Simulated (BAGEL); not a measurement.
# singlet CH5OSi+ at 6 levels

We compute a comparison of 6 runs (HF/3-21G, HF/6-31G*, B3LYP/6-31G*, B3LYP/6-311+G**, PBE0/6-311+G**, RI-MP2/6-311+G**) of singlet CH5OSi+. 

Program for the calculation: BAGEL 1.2.2.

## 1. The system as given

CH5OSi+ has 8 atoms, charge +1, and is taken as a singlet. SMILES of the parent species: `OC[SiH2]`. Geometry: relaxed at GFN2-xTB. This is one conformer, not always the lowest. That shape belongs to the parent species and isn't relaxed for this state.

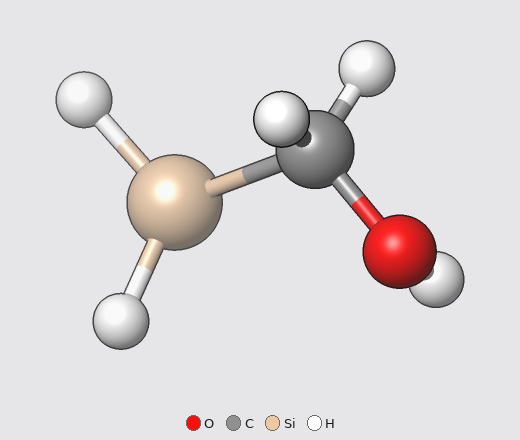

The structure, seen from a chosen angle (oxygen red, carbon grey, silicon light orange, hydrogen white).

## 2. A single-point energy at HF/3-21G (density fitting with qzvpp-jkfit) (run 1)

input.json reads:

```json
{ "bagel" : [

{
  "title" : "molecule",
  "basis" : "3-21g",
  "df_basis" : "qzvpp-jkfit",
  "angstrom" : "true",
  "geometry" : [
    { "atom" : "O", "xyz" : [      -0.742090,       1.000740,      -1.036980 ] },
    { "atom" : "C", "xyz" : [      -0.292450,       0.570250,       0.241160 ] },
    { "atom" : "Si", "xyz" : [       0.559470,      -1.137540,       0.146770 ] },
    { "atom" : "H", "xyz" : [      -1.420000,       0.391110,      -1.345720 ] },
    { "atom" : "H", "xyz" : [      -1.117020,       0.597870,       0.965140 ] },
    { "atom" : "H", "xyz" : [       0.428560,       1.331100,       0.553770 ] },
    { "atom" : "H", "xyz" : [       1.086880,      -1.551530,       1.440480 ] },
    { "atom" : "H", "xyz" : [       1.496660,      -1.202000,      -0.964620 ] }
  ]
},

{ "title" : "hf", "charge" : 1 },

{ "title" : "print", "file" : "orbitals.molden", "orbitals" : "true" }

]}
```

The run is started by

```sh
BAGEL_NUM_THREADS=1 BAGEL input.json > input.out
```

Standard output:

```text
* using 1 threads per process

  ===============================================================
  ===============================================================

  *** Geometry ***

  { "atom" : "O", "xyz" : [     -1.402347,      1.891125,     -1.959608 ] },
  { "atom" : "C", "xyz" : [     -0.552650,      1.077616,      0.455726 ] },
  { "atom" : "Si", "xyz" : [      1.057245,     -2.149639,      0.277355 ] },
[... 4 lines of this table left out ...]
  { "atom" : "H", "xyz" : [      2.828278,     -2.271451,     -1.822868 ] },

  Number of auxiliary basis functions:      370

  Since a DF basis is specified, we compute 2- and 3-index integrals:
    o Being stored without compression. Storage requirement is 0.005 GB

  Number of basis functions:       41
  Number of electrons      :       33

    * METHOD: MOLECULE                             0.09

  *** RHF ***

  === Nuclear Repulsion ===
   103.6298021887

      * DIIS with orbital gradients will be used.

  === RHF iteration (3-21g) ===
      0       -401.91663315          0.02660572           0.01
      1       -402.01289496          0.01402283           0.01
      2       -402.03612582          0.00222862           0.01
[... 10 lines of this table left out ...]
     13       -402.03721944          0.00000001           0.02
    * SCF iteration converged.

    * Permanent dipole moment:
           (   -0.232231,     2.196730,    -0.796877) a.u.

    * METHOD: HF                                   0.30

    * METHOD: PRINT                                0.01

  ===============================================================
```

Wall time 0.52 s (1 thread of Arm Neoverse V1, shared host); peak memory 0.081 GiB.

## 3. A single-point energy at HF/6-31G(d) (density fitting with qzvpp-jkfit, spherical functions) (run 2)

input.json reads:

```json
{ "bagel": [

{
  "title": "molecule",
  "basis": "6-31gs.json",
  "df_basis": "qzvpp-jkfit",
  "angstrom": true,
  "geometry": [
    { "atom": "O", "xyz": [   -0.742090,    1.000740,   -1.036980 ] },
    { "atom": "C", "xyz": [   -0.292450,    0.570250,    0.241160 ] },
    { "atom": "Si", "xyz": [    0.559470,   -1.137540,    0.146770 ] },
    { "atom": "H", "xyz": [   -1.420000,    0.391110,   -1.345720 ] },
    { "atom": "H", "xyz": [   -1.117020,    0.597870,    0.965140 ] },
    { "atom": "H", "xyz": [    0.428560,    1.331100,    0.553770 ] },
    { "atom": "H", "xyz": [    1.086880,   -1.551530,    1.440480 ] },
    { "atom": "H", "xyz": [    1.496660,   -1.202000,   -0.964620 ] }
  ]
},
{
  "title": "hf",
  "charge": 1
},
{
  "title": "print",
  "file": "orbitals.molden",
  "orbitals": true
}

]}
```

The basis set 6-31G* is read from a file made from the Basis Set Exchange's data (not shown).

The run is started by

```sh
BAGEL_NUM_THREADS=1 BAGEL input.json > input.out
```

Standard output:

```text
* using 1 threads per process

  ===============================================================
  ===============================================================

  *** Geometry ***

  { "atom" : "O", "xyz" : [     -1.402347,      1.891125,     -1.959608 ] },
  { "atom" : "C", "xyz" : [     -0.552650,      1.077616,      0.455726 ] },
  { "atom" : "Si", "xyz" : [      1.057245,     -2.149639,      0.277355 ] },
[... 4 lines of this table left out ...]
  { "atom" : "H", "xyz" : [      2.828278,     -2.271451,     -1.822868 ] },

  Number of auxiliary basis functions:      370

  Since a DF basis is specified, we compute 2- and 3-index integrals:
    o Being stored without compression. Storage requirement is 0.009 GB

  Number of basis functions:       56
  Number of electrons      :       33

    * METHOD: MOLECULE                             0.12

  *** RHF ***

  === Nuclear Repulsion ===
   103.6298021887

      * DIIS with orbital gradients will be used.

  === RHF iteration (6-31gs.json) ===
      0       -404.01233805          0.02551624           0.02
      1       -404.14071098          0.01482858           0.02
      2       -404.19057428          0.00238628           0.02
[... 11 lines of this table left out ...]
     14       -404.19246090          0.00000000           0.02
    * SCF iteration converged.

    * Permanent dipole moment:
           (   -0.240437,     2.113151,    -0.738394) a.u.

    * METHOD: HF                                   0.38

    * METHOD: PRINT                                0.01

  ===============================================================
```

It took 0.62 s on 1 thread of Arm Neoverse V1, shared host; peak memory 0.081 GiB.

Run 3 isn't shown in full; the table further down has it.

## 4. A single-point energy at B3LYP/6-311+G(d,p) (density fitting with qzvpp-jkfit) (run 4)

input.json reads:

```json
{ "bagel" : [

{
  "title" : "molecule",
  "basis" : "6-311+gss.json",
  "df_basis" : "qzvpp-jkfit",
  "angstrom" : true,
  "geometry" : [
    { "atom" : "O", "xyz" : [      -0.742090,       1.000740,      -1.036980 ] },
    { "atom" : "C", "xyz" : [      -0.292450,       0.570250,       0.241160 ] },
    { "atom" : "Si", "xyz" : [       0.559470,      -1.137540,       0.146770 ] },
    { "atom" : "H", "xyz" : [      -1.420000,       0.391110,      -1.345720 ] },
    { "atom" : "H", "xyz" : [      -1.117020,       0.597870,       0.965140 ] },
    { "atom" : "H", "xyz" : [       0.428560,       1.331100,       0.553770 ] },
    { "atom" : "H", "xyz" : [       1.086880,      -1.551530,       1.440480 ] },
    { "atom" : "H", "xyz" : [       1.496660,      -1.202000,      -0.964620 ] }
  ]
},

{
  "title" : "ks",
  "xc_func" : "b3lyp",
  "charge" : 1
},

{
  "title" : "print",
  "file" : "orbitals.molden",
  "orbitals" : true
}

]}
```

The basis set 6-311+G** is read from a file made from the Basis Set Exchange's data (not shown).

The run is started by

```sh
BAGEL_NUM_THREADS=1 BAGEL input.json > input.out
```

Standard output:

```text
* using 1 threads per process

  ===============================================================
  ===============================================================

  *** Geometry ***

  { "atom" : "O", "xyz" : [     -1.402347,      1.891125,     -1.959608 ] },
  { "atom" : "C", "xyz" : [     -0.552650,      1.077616,      0.455726 ] },
  { "atom" : "Si", "xyz" : [      1.057245,     -2.149639,      0.277355 ] },
[... 4 lines of this table left out ...]
  { "atom" : "H", "xyz" : [      2.828278,     -2.271451,     -1.822868 ] },

  Number of auxiliary basis functions:      370

  Since a DF basis is specified, we compute 2- and 3-index integrals:
    o Being stored without compression. Storage requirement is 0.032 GB

  Number of basis functions:      104
  Number of electrons      :       33

    * METHOD: MOLECULE                             0.16

  *** Kohn-Sham DFT ***

    * Removing 13513 points whose weight is below 1.00e-10
    * Grid points: 105735

  === Nuclear Repulsion ===
   103.6298021887

       - DIIS with orbital gradients will be used.

  === KS iteration (b3lyp / 6-311+gss.json) ===
      0       -323.34189744          0.29759253           0.34
      1       -293.37274387          0.22373666           0.34
      2       -328.43805442          0.24072535           0.33
[... 17 lines of this table left out ...]
     20       -405.51957347          0.00000001           0.34
    * SCF iteration converged.

    * Permanent dipole moment:
           (   -0.224367,     1.816468,    -0.685681) a.u.

    * METHOD: KS                                   7.89

    * METHOD: PRINT                                0.03

  ===============================================================
```

Run time: 8.4 s. Hardware: 1 thread of Arm Neoverse V1, shared host; peak memory 0.49 GiB.

Run 5 isn't shown in full; the table further down has it.

## 5. The energy at RI-MP2/6-311+G(d,p) (density fitting with qzvpp-jkfit) (run 6)

mp2.json reads:

```json
{ "bagel" : [

{
  "title" : "molecule",
  "basis" : "6-311+gss.json",
  "df_basis" : "qzvpp-jkfit",
  "angstrom" : true,
  "geometry" : [
    { "atom" : "O", "xyz" : [   -0.742090,    1.000740,   -1.036980 ] },
    { "atom" : "C", "xyz" : [   -0.292450,    0.570250,    0.241160 ] },
    { "atom" : "Si", "xyz" : [    0.559470,   -1.137540,    0.146770 ] },
    { "atom" : "H", "xyz" : [   -1.420000,    0.391110,   -1.345720 ] },
    { "atom" : "H", "xyz" : [   -1.117020,    0.597870,    0.965140 ] },
    { "atom" : "H", "xyz" : [    0.428560,    1.331100,    0.553770 ] },
    { "atom" : "H", "xyz" : [    1.086880,   -1.551530,    1.440480 ] },
    { "atom" : "H", "xyz" : [    1.496660,   -1.202000,   -0.964620 ] }
  ]
},
{ "title" : "hf", "charge" : 1 },
{ "title" : "mp2", "charge" : 1, "ncore" : 7 }

]}
```

The basis set 6-311+G** is read from a file made from the Basis Set Exchange's data (not shown).

The run is started by

```sh
BAGEL_NUM_THREADS=1 BAGEL mp2.json > mp2.out
```

Standard output:

```text
* using 1 threads per process

  ===============================================================
  ===============================================================

  *** Geometry ***

  { "atom" : "O", "xyz" : [     -1.402347,      1.891125,     -1.959608 ] },
  { "atom" : "C", "xyz" : [     -0.552650,      1.077616,      0.455726 ] },
  { "atom" : "Si", "xyz" : [      1.057245,     -2.149639,      0.277355 ] },
[... 4 lines of this table left out ...]
  { "atom" : "H", "xyz" : [      2.828278,     -2.271451,     -1.822868 ] },

[... 23 lines left out ...]
    * SCF iteration converged.
[... 1 line left out ...]
    * Permanent dipole moment:
[... 2 lines left out ...]
    * METHOD: HF                                   0.77

  *** RHF ***

  === Nuclear Repulsion ===
   103.6298021887

      * DIIS with orbital gradients will be used.

  === RHF iteration (6-311+gss.json) ===
      0       -404.25935002          0.00000000           0.04
    * SCF iteration converged.

    * Permanent dipole moment:
           (   -0.248141,     2.109977,    -0.756106) a.u.

  === DF-MP2 calculation ===

    * freezing 7 orbitals
    * 3-index integral transformation done
    * assembly done

      MP2 correlation energy:   -0.4363825721      0.03

      MP2 total energy:       -404.6957325912

    * METHOD: MP2                                  0.12

  ===============================================================
```

It took 1.2 s on 1 thread of Arm Neoverse V1, shared host; peak memory 0.11 GiB.

## 6. All runs side by side

```csv
run,level,frozen core orbitals,energy (Eh),HOMO energy (eV),LUMO energy (eV),HOMO–LUMO gap (eV),wall time
1,HF/3-21G (density fitting with qzvpp-jkfit),–,-402.037219,-16.73,-7.23,9.50,0.52 s
2,"HF/6-31G* (density fitting with qzvpp-jkfit, spherical functions)",–,-404.192461,-16.96,-7.05,9.91,0.62 s
3,"B3LYP/6-31G* (density fitting with qzvpp-jkfit, spherical functions)",–,-405.444693,-12.74,-10.61,2.13,5.7 s
4,B3LYP/6-311+G** (density fitting with qzvpp-jkfit),–,-405.519573,-13.04,-10.70,2.35,8.4 s
5,PBE0/6-311+G** (density fitting with qzvpp-jkfit),–,-405.237294,-13.26,-10.44,2.82,7.5 s
6,RI-MP2/6-311+G** (density fitting with qzvpp-jkfit),7,-404.695733,–,–,–,1.2 s
```

## 7. Outcome

| quantity | value |
| --- | --- |
| run 6: total energy | -404.69573 Eh |
| run 6: correlation energy (7 core orbitals frozen) | -436.4 mEh |

Over runs 1, 2, 3, 4, 5 the HOMO–LUMO gap runs from 2.13 eV (B3LYP/6-31G*) to 9.91 eV (HF/6-31G*). Exact exchange widens orbital gaps. Totals of different functionals can't be ranked against each other. All runs together took 24 s, the longest 8.4 s.
